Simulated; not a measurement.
# Molecular dynamics of CH₅AlF₂S (part 1 of 3)

CH₅AlF₂S, computed with UKS PBE-D4/6-31G*.

It belongs to a series of runs on one base structure; here: dynamics from the highest image of the converged band. Figures and captions count atoms from 1; the log counts them from 0 in places.

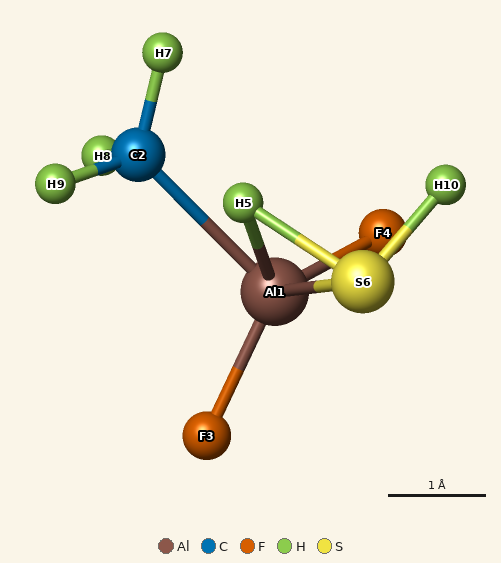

**Figure 1.** The starting structure (ball-and-stick view, seen at a tilt; atoms are numbered from 1 in the order of the input). Sticks mark near contacts. Bond lengths as drawn: Al–C 2.07 Å, Al–F 1.67 Å, Al–H 1.87 Å, Al–S 2.39 Å, C–H 1.10 to 1.11 Å and H–S 1.36 to 1.61 Å.

## Summary

| quantity | value |
| --- | --- |
| outcome | finished |
| mean temperature over the second half | 289 K |
| trajectory | 200 steps, 100 fs |
| ensemble | nve |
| temperature in the input | 100.0 K |
| time step | 0.5 fs |
| potential energy (last step) | −23972.5152 eV |
| mean-field energy (last step) | −23972.3385 eV |
| largest force (length of the vector) (last step) | 1.160 eV/Å |
| hardware | 2 threads of Arm Neoverse V1, 24 GiB of memory available, shared host |
| wall time | 10 min (CPU time 20 min) |
| peak memory | 0.16 GiB |

## Notes

So short a trajectory is not equilibrated.

## The input
```yaml
crystal:
  periodic: [false, false, false]
  atoms:
    - { symbol: Al, position_ang: [-1.006929, 0.308384, -0.09185] }
    - { symbol: C, position_ang: [0.568595, -0.986735, -0.430102] }
    - { symbol: F, position_ang: [-1.785353, 0.705479, -1.512927] }
    - { symbol: F, position_ang: [-1.899163, -0.128762, 1.25117] }
    - { symbol: H, position_ang: [0.841371, 0.508882, 0.058811] }
    - { symbol: S, position_ang: [0.549392, 2.01918, 0.519432] }
    - { symbol: H, position_ang: [1.197436, -1.393507, 0.379102] }
    - { symbol: H, position_ang: [-0.164848, -1.795851, -0.653109] }
    - { symbol: H, position_ang: [1.171008, -0.872935, -1.346079] }
    - { symbol: H, position_ang: [0.528491, 1.635864, 1.825752] }
magnetization:
  spin_polarized: true
basis:
  gaussian: { orbitals: "6-31G*" }
hamiltonian:
  xc: pbe
  dispersion: d4
md:
  timestep: 0.5
  n_steps: 200
  ensemble: nve
  temperature: 100.0
  initial_velocities: maxwell_boltzmann
  seed: 2939
```

Run as:
```bash
dft run input.yaml --threads 2 --pin off --max-ram 3072MiB --backend cpu --events-out ev --progress --plain --runs-dir out
```

## The program's output
```
Engine: dft, aarch64-unknown-linux-gnu
Functional definition: PBE
  parameter kappa = 0.804
  parameter beta = 0.06672455060314922
  exchange = pbe_x(kappa = kappa, mu = beta*pi^2/3)
  correlation = pbe_c(beta = beta)
1065 factors; their error is unknown
mean field evaluation 1: about -23963.0149 eV, gradient 4.8e1 eV
mean field evaluation 2: about -23938.2436 eV, gradient 9.2e1 eV
mean field evaluation 4: about -23972.0392 eV, gradient 4.2e0 eV
mean field evaluation 8: about -23972.0685 eV, gradient 1.5e-1 eV
mean field evaluation 16: about -23972.0686 eV, gradient 1.5e-5 eV
mean field -23972.06862499 eV, -880.9572731167 hartree, gradient 1.5e-5 eV, S^2 0.000000; 0 other end points of the search recorded, 0 dependent functions left out
the calculation of the forces begins
reference -23972.06867236 eV, -880.9572748576 hartree; 29, 29 occupied and 64, 64 virtual orbitals, 1065 factors
md step     0: t =     0.00 fs  T =   100.0 K  F+E_penalty+E_count = -23972.27495214 eV  E_kin = 0.103408 eV  conserved = -23972.17154414 eV  (30 SCF iters)
these checks for a lower state are left out or cut short: starts, cluster_reference, orbital_swaps, neighbouring_geometries, increment
1065 factors; their error is unknown
mean field -23972.06787766 eV, -880.9572456530 hartree, gradient 1.4e-5 eV, S^2 0.000000; 0 other end points of the search recorded, 0 dependent functions left out
the calculation of the forces begins
reference -23972.06792508 eV, -880.9572473953 hartree; 29, 29 occupied and 64, 64 virtual orbitals, 1065 factors
md step     1: t =     0.50 fs  T =    99.3 K  F+E_penalty+E_count = -23972.27419105 eV  E_kin = 0.102657 eV  conserved = -23972.17153389 eV  (31 SCF iters)
[... from here on the SCF iterations and repeated set-up lines of each step are left out, up to the last step ...]
md step     2: t =     1.00 fs  T =    97.2 K  F+E_penalty+E_count = -23972.27203599 eV  E_kin = 0.100533 eV  conserved = -23972.17150253 eV  (25 SCF iters)
md step     3: t =     1.50 fs  T =    94.3 K  F+E_penalty+E_count = -23972.26898539 eV  E_kin = 0.097527 eV  conserved = -23972.17145809 eV  (25 SCF iters)
md step     4: t =     2.00 fs  T =    91.2 K  F+E_penalty+E_count = -23972.26573929 eV  E_kin = 0.094326 eV  conserved = -23972.17141331 eV  (25 SCF iters)
md step     5: t =     2.50 fs  T =    88.6 K  F+E_penalty+E_count = -23972.26300242 eV  E_kin = 0.091622 eV  conserved = -23972.17138082 eV  (25 SCF iters)
md step     6: t =     3.00 fs  T =    87.0 K  F+E_penalty+E_count = -23972.26128736 eV  E_kin = 0.089918 eV  conserved = -23972.17136932 eV  (25 SCF iters)
md step     7: t =     3.50 fs  T =    86.5 K  F+E_penalty+E_count = -23972.26078682 eV  E_kin = 0.089408 eV  conserved = -23972.17137834 eV  (26 SCF iters)
md step     8: t =     4.00 fs  T =    87.0 K  F+E_penalty+E_count = -23972.26137110 eV  E_kin = 0.089970 eV  conserved = -23972.17140143 eV  (26 SCF iters)
md step     9: t =     4.50 fs  T =    88.3 K  F+E_penalty+E_count = -23972.26269613 eV  E_kin = 0.091270 eV  conserved = -23972.17142617 eV  (31 SCF iters)
md step    10: t =     5.00 fs  T =    89.9 K  F+E_penalty+E_count = -23972.26438345 eV  E_kin = 0.092942 eV  conserved = -23972.17144193 eV  (31 SCF iters)
md step    11: t =     5.50 fs  T =    91.6 K  F+E_penalty+E_count = -23972.26618866 eV  E_kin = 0.094746 eV  conserved = -23972.17144298 eV  (31 SCF iters)
md step    12: t =     6.00 fs  T =    93.5 K  F+E_penalty+E_count = -23972.26810157 eV  E_kin = 0.096673 eV  conserved = -23972.17142873 eV  (31 SCF iters)
md step    13: t =     6.50 fs  T =    95.7 K  F+E_penalty+E_count = -23972.27035526 eV  E_kin = 0.098951 eV  conserved = -23972.17140413 eV  (31 SCF iters)
md step    14: t =     7.00 fs  T =    98.6 K  F+E_penalty+E_count = -23972.27335130 eV  E_kin = 0.101974 eV  conserved = -23972.17137775 eV  (31 SCF iters)
md step    15: t =     7.50 fs  T =   102.7 K  F+E_penalty+E_count = -23972.27753307 eV  E_kin = 0.106176 eV  conserved = -23972.17135697 eV  (31 SCF iters)
md step    16: t =     8.00 fs  T =   108.2 K  F+E_penalty+E_count = -23972.28325575 eV  E_kin = 0.111907 eV  conserved = -23972.17134905 eV  (31 SCF iters)
md step    17: t =     8.50 fs  T =   115.4 K  F+E_penalty+E_count = -23972.29067696 eV  E_kin = 0.119319 eV  conserved = -23972.17135754 eV  (31 SCF iters)
md step    18: t =     9.00 fs  T =   124.1 K  F+E_penalty+E_count = -23972.29969945 eV  E_kin = 0.128317 eV  conserved = -23972.17138217 eV  (31 SCF iters)
md step    19: t =     9.50 fs  T =   134.0 K  F+E_penalty+E_count = -23972.30997482 eV  E_kin = 0.138556 eV  conserved = -23972.17141880 eV  (30 SCF iters)
md step    20: t =    10.00 fs  T =   144.6 K  F+E_penalty+E_count = -23972.32096919 eV  E_kin = 0.149509 eV  conserved = -23972.17146002 eV  (31 SCF iters)
md step    21: t =    10.50 fs  T =   155.3 K  F+E_penalty+E_count = -23972.33208084 eV  E_kin = 0.160585 eV  conserved = -23972.17149578 eV  (30 SCF iters)
md step    22: t =    11.00 fs  T =   165.6 K  F+E_penalty+E_count = -23972.34279121 eV  E_kin = 0.171275 eV  conserved = -23972.17151666 eV  (30 SCF iters)
md step    23: t =    11.50 fs  T =   175.3 K  F+E_penalty+E_count = -23972.35281316 eV  E_kin = 0.181298 eV  conserved = -23972.17151539 eV  (30 SCF iters)
md step    24: t =    12.00 fs  T =   184.4 K  F+E_penalty+E_count = -23972.36219952 eV  E_kin = 0.190709 eV  conserved = -23972.17149012 eV  (30 SCF iters)
md step    25: t =    12.50 fs  T =   193.3 K  F+E_penalty+E_count = -23972.37136868 eV  E_kin = 0.199923 eV  conserved = -23972.17144585 eV  (31 SCF iters)
md step    26: t =    13.00 fs  T =   202.7 K  F+E_penalty+E_count = -23972.38102288 eV  E_kin = 0.209629 eV  conserved = -23972.17139428 eV  (31 SCF iters)
md step    27: t =    13.50 fs  T =   213.3 K  F+E_penalty+E_count = -23972.39196491 eV  E_kin = 0.220614 eV  conserved = -23972.17135086 eV  (29 SCF iters)
md step    28: t =    14.00 fs  T =   225.8 K  F+E_penalty+E_count = -23972.40486135 eV  E_kin = 0.233531 eV  conserved = -23972.17133004 eV  (30 SCF iters)
md step    29: t =    14.50 fs  T =   240.5 K  F+E_penalty+E_count = -23972.42002869 eV  E_kin = 0.248690 eV  conserved = -23972.17133883 eV  (30 SCF iters)
md step    30: t =    15.00 fs  T =   257.2 K  F+E_penalty+E_count = -23972.43732640 eV  E_kin = 0.265951 eV  conserved = -23972.17137491 eV  (30 SCF iters)
md step    31: t =    15.50 fs  T =   275.4 K  F+E_penalty+E_count = -23972.45619691 eV  E_kin = 0.284769 eV  conserved = -23972.17142763 eV  (31 SCF iters)
md step    32: t =    16.00 fs  T =   294.3 K  F+E_penalty+E_count = -23972.47583773 eV  E_kin = 0.304356 eV  conserved = -23972.17148145 eV  (31 SCF iters)
md step    33: t =    16.50 fs  T =   313.2 K  F+E_penalty+E_count = -23972.49544178 eV  E_kin = 0.323920 eV  conserved = -23972.17152203 eV  (31 SCF iters)
md step    34: t =    17.00 fs  T =   331.6 K  F+E_penalty+E_count = -23972.51441867 eV  E_kin = 0.342878 eV  conserved = -23972.17154094 eV  (31 SCF iters)
md step    35: t =    17.50 fs  T =   349.1 K  F+E_penalty+E_count = -23972.53252854 eV  E_kin = 0.360991 eV  conserved = -23972.17153727 eV  (31 SCF iters, 3 dispersion substeps)
md step    36: t =    18.00 fs  T =   365.9 K  F+E_penalty+E_count = -23972.54989975 eV  E_kin = 0.378384 eV  conserved = -23972.17151617 eV  (30 SCF iters, 3 dispersion substeps)
md step    37: t =    18.50 fs  T =   382.4 K  F+E_penalty+E_count = -23972.56694372 eV  E_kin = 0.395456 eV  conserved = -23972.17148735 eV  (30 SCF iters, 3 dispersion substeps)
md step    38: t =    19.00 fs  T =   399.1 K  F+E_penalty+E_count = -23972.58420092 eV  E_kin = 0.412740 eV  conserved = -23972.17146132 eV  (30 SCF iters, 3 dispersion substeps)
md step    39: t =    19.50 fs  T =   416.5 K  F+E_penalty+E_count = -23972.60216752 eV  E_kin = 0.430720 eV  conserved = -23972.17144746 eV  (30 SCF iters, 3 dispersion substeps)
md step    40: t =    20.00 fs  T =   434.9 K  F+E_penalty+E_count = -23972.62114149 eV  E_kin = 0.449690 eV  conserved = -23972.17145197 eV  (30 SCF iters, 3 dispersion substeps)
md step    41: t =    20.50 fs  T =   454.2 K  F+E_penalty+E_count = -23972.64112015 eV  E_kin = 0.469643 eV  conserved = -23972.17147746 eV  (31 SCF iters, 3 dispersion substeps)
md step    42: t =    21.00 fs  T =   474.1 K  F+E_penalty+E_count = -23972.66176349 eV  E_kin = 0.490243 eV  conserved = -23972.17152093 eV  (30 SCF iters, 3 dispersion substeps)
md step    43: t =    21.50 fs  T =   494.0 K  F+E_penalty+E_count = -23972.68243445 eV  E_kin = 0.510859 eV  conserved = -23972.17157519 eV  (30 SCF iters, 3 dispersion substeps)
md step    44: t =    22.00 fs  T =   513.2 K  F+E_penalty+E_count = -23972.70230726 eV  E_kin = 0.530677 eV  conserved = -23972.17163062 eV  (30 SCF iters, 3 dispersion substeps)
md step    45: t =    22.50 fs  T =   530.8 K  F+E_penalty+E_count = -23972.72052349 eV  E_kin = 0.548848 eV  conserved = -23972.17167567 eV  (30 SCF iters, 3 dispersion substeps)
md step    46: t =    23.00 fs  T =   546.1 K  F+E_penalty+E_count = -23972.73636769 eV  E_kin = 0.564667 eV  conserved = -23972.17170095 eV  (30 SCF iters, 3 dispersion substeps)
md step    47: t =    23.50 fs  T =   558.7 K  F+E_penalty+E_count = -23972.74941300 eV  E_kin = 0.577711 eV  conserved = -23972.17170181 eV  (30 SCF iters, 3 dispersion substeps)
md step    48: t =    24.00 fs  T =   568.5 K  F+E_penalty+E_count = -23972.75959141 eV  E_kin = 0.587911 eV  conserved = -23972.17168062 eV  (30 SCF iters, 3 dispersion substeps)
md step    49: t =    24.50 fs  T =   575.9 K  F+E_penalty+E_count = -23972.76715774 eV  E_kin = 0.595511 eV  conserved = -23972.17164685 eV  (30 SCF iters, 3 dispersion substeps)
md step    50: t =    25.00 fs  T =   581.1 K  F+E_penalty+E_count = -23972.77255331 eV  E_kin = 0.600941 eV  conserved = -23972.17161239 eV  (30 SCF iters, 3 dispersion substeps)
md step    51: t =    25.50 fs  T =   584.7 K  F+E_penalty+E_count = -23972.77622672 eV  E_kin = 0.604639 eV  conserved = -23972.17158764 eV  (29 SCF iters, 3 dispersion substeps)
md step    52: t =    26.00 fs  T =   586.9 K  F+E_penalty+E_count = -23972.77848290 eV  E_kin = 0.606906 eV  conserved = -23972.17157712 eV  (30 SCF iters, 3 dispersion substeps)
md step    53: t =    26.50 fs  T =   587.8 K  F+E_penalty+E_count = -23972.77942019 eV  E_kin = 0.607842 eV  conserved = -23972.17157852 eV  (30 SCF iters, 3 dispersion substeps)
md step    54: t =    27.00 fs  T =   587.4 K  F+E_penalty+E_count = -23972.77896853 eV  E_kin = 0.607382 eV  conserved = -23972.17158609 eV  (30 SCF iters, 3 dispersion substeps)
md step    55: t =    27.50 fs  T =   585.4 K  F+E_penalty+E_count = -23972.77699183 eV  E_kin = 0.605400 eV  conserved = -23972.17159180 eV  (30 SCF iters, 3 dispersion substeps)
md step    56: t =    28.00 fs  T =   582.0 K  F+E_penalty+E_count = -23972.77340968 eV  E_kin = 0.601820 eV  conserved = -23972.17158965 eV  (30 SCF iters, 3 dispersion substeps)
md step    57: t =    28.50 fs  T =   577.0 K  F+E_penalty+E_count = -23972.76828721 eV  E_kin = 0.596709 eV  conserved = -23972.17157799 eV  (30 SCF iters, 3 dispersion substeps)
md step    58: t =    29.00 fs  T =   570.9 K  F+E_penalty+E_count = -23972.76186573 eV  E_kin = 0.590308 eV  conserved = -23972.17155805 eV  (30 SCF iters, 3 dispersion substeps)
md step    59: t =    29.50 fs  T =   563.8 K  F+E_penalty+E_count = -23972.75453615 eV  E_kin = 0.583002 eV  conserved = -23972.17153394 eV  (30 SCF iters, 3 dispersion substeps)
md step    60: t =    30.00 fs  T =   556.3 K  F+E_penalty+E_count = -23972.74676644 eV  E_kin = 0.575255 eV  conserved = -23972.17151104 eV  (30 SCF iters, 3 dispersion substeps)
md step    61: t =    30.50 fs  T =   548.8 K  F+E_penalty+E_count = -23972.73900825 eV  E_kin = 0.567514 eV  conserved = -23972.17149440 eV  (30 SCF iters, 3 dispersion substeps)
md step    62: t =    31.00 fs  T =   541.7 K  F+E_penalty+E_count = -23972.73160878 eV  E_kin = 0.560121 eV  conserved = -23972.17148781 eV  (32 SCF iters, 3 dispersion substeps)
md step    63: t =    31.50 fs  T =   535.0 K  F+E_penalty+E_count = -23972.72474791 eV  E_kin = 0.553256 eV  conserved = -23972.17149203 eV  (30 SCF iters, 3 dispersion substeps)
md step    64: t =    32.00 fs  T =   528.9 K  F+E_penalty+E_count = -23972.71841818 eV  E_kin = 0.546913 eV  conserved = -23972.17150556 eV  (30 SCF iters, 3 dispersion substeps)
md step    65: t =    32.50 fs  T =   523.1 K  F+E_penalty+E_count = -23972.71245058 eV  E_kin = 0.540927 eV  conserved = -23972.17152397 eV  (30 SCF iters, 3 dispersion substeps)
md step    66: t =    33.00 fs  T =   517.4 K  F+E_penalty+E_count = -23972.70658619 eV  E_kin = 0.535046 eV  conserved = -23972.17154038 eV  (30 SCF iters, 3 dispersion substeps)
md step    67: t =    33.50 fs  T =   511.6 K  F+E_penalty+E_count = -23972.70057978 eV  E_kin = 0.529031 eV  conserved = -23972.17154836 eV  (31 SCF iters, 3 dispersion substeps)
md step    68: t =    34.00 fs  T =   505.5 K  F+E_penalty+E_count = -23972.69430129 eV  E_kin = 0.522757 eV  conserved = -23972.17154393 eV  (31 SCF iters, 3 dispersion substeps)
md step    69: t =    34.50 fs  T =   499.3 K  F+E_penalty+E_count = -23972.68779708 eV  E_kin = 0.516269 eV  conserved = -23972.17152810 eV  (30 SCF iters, 3 dispersion substeps)
md step    70: t =    35.00 fs  T =   493.0 K  F+E_penalty+E_count = -23972.68127354 eV  E_kin = 0.509766 eV  conserved = -23972.17150742 eV  (30 SCF iters, 3 dispersion substeps)
md step    71: t =    35.50 fs  T =   486.9 K  F+E_penalty+E_count = -23972.67499590 eV  E_kin = 0.503505 eV  conserved = -23972.17149132 eV  (31 SCF iters, 3 dispersion substeps)
md step    72: t =    36.00 fs  T =   481.3 K  F+E_penalty+E_count = -23972.66914143 eV  E_kin = 0.497653 eV  conserved = -23972.17148879 eV  (30 SCF iters, 3 dispersion substeps)
md step    73: t =    36.50 fs  T =   476.0 K  F+E_penalty+E_count = -23972.66367556 eV  E_kin = 0.492174 eV  conserved = -23972.17150114 eV  (31 SCF iters, 3 dispersion substeps)
md step    74: t =    37.00 fs  T =   470.8 K  F+E_penalty+E_count = -23972.65833281 eV  E_kin = 0.486812 eV  conserved = -23972.17152116 eV  (29 SCF iters, 3 dispersion substeps)
md step    75: t =    37.50 fs  T =   465.3 K  F+E_penalty+E_count = -23972.65272668 eV  E_kin = 0.481190 eV  conserved = -23972.17153655 eV  (29 SCF iters, 3 dispersion substeps)
md step    76: t =    38.00 fs  T =   459.4 K  F+E_penalty+E_count = -23972.64654540 eV  E_kin = 0.475010 eV  conserved = -23972.17153525 eV  (30 SCF iters, 3 dispersion substeps)
md step    77: t =    38.50 fs  T =   452.8 K  F+E_penalty+E_count = -23972.63974230 eV  E_kin = 0.468231 eV  conserved = -23972.17151096 eV  (30 SCF iters, 3 dispersion substeps)
md step    78: t =    39.00 fs  T =   446.0 K  F+E_penalty+E_count = -23972.63263011 eV  E_kin = 0.461163 eV  conserved = -23972.17146758 eV  (30 SCF iters, 3 dispersion substeps)
md step    79: t =    39.50 fs  T =   439.4 K  F+E_penalty+E_count = -23972.62582954 eV  E_kin = 0.454413 eV  conserved = -23972.17141653 eV  (31 SCF iters, 3 dispersion substeps)
md step    80: t =    40.00 fs  T =   433.9 K  F+E_penalty+E_count = -23972.62009718 eV  E_kin = 0.448725 eV  conserved = -23972.17137243 eV  (30 SCF iters, 3 dispersion substeps)
md step    81: t =    40.50 fs  T =   430.1 K  F+E_penalty+E_count = -23972.61610112 eV  E_kin = 0.444753 eV  conserved = -23972.17134787 eV  (30 SCF iters, 3 dispersion substeps)
md step    82: t =    41.00 fs  T =   428.3 K  F+E_penalty+E_count = -23972.61422590 eV  E_kin = 0.442877 eV  conserved = -23972.17134896 eV  (30 SCF iters, 3 dispersion substeps)
md step    83: t =    41.50 fs  T =   428.5 K  F+E_penalty+E_count = -23972.61446901 eV  E_kin = 0.443094 eV  conserved = -23972.17137503 eV  (30 SCF iters, 3 dispersion substeps)
md step    84: t =    42.00 fs  T =   430.4 K  F+E_penalty+E_count = -23972.61644600 eV  E_kin = 0.445027 eV  conserved = -23972.17141918 eV  (30 SCF iters, 3 dispersion substeps)
md step    85: t =    42.50 fs  T =   433.3 K  F+E_penalty+E_count = -23972.61949040 eV  E_kin = 0.448019 eV  conserved = -23972.17147145 eV  (30 SCF iters, 3 dispersion substeps)
```
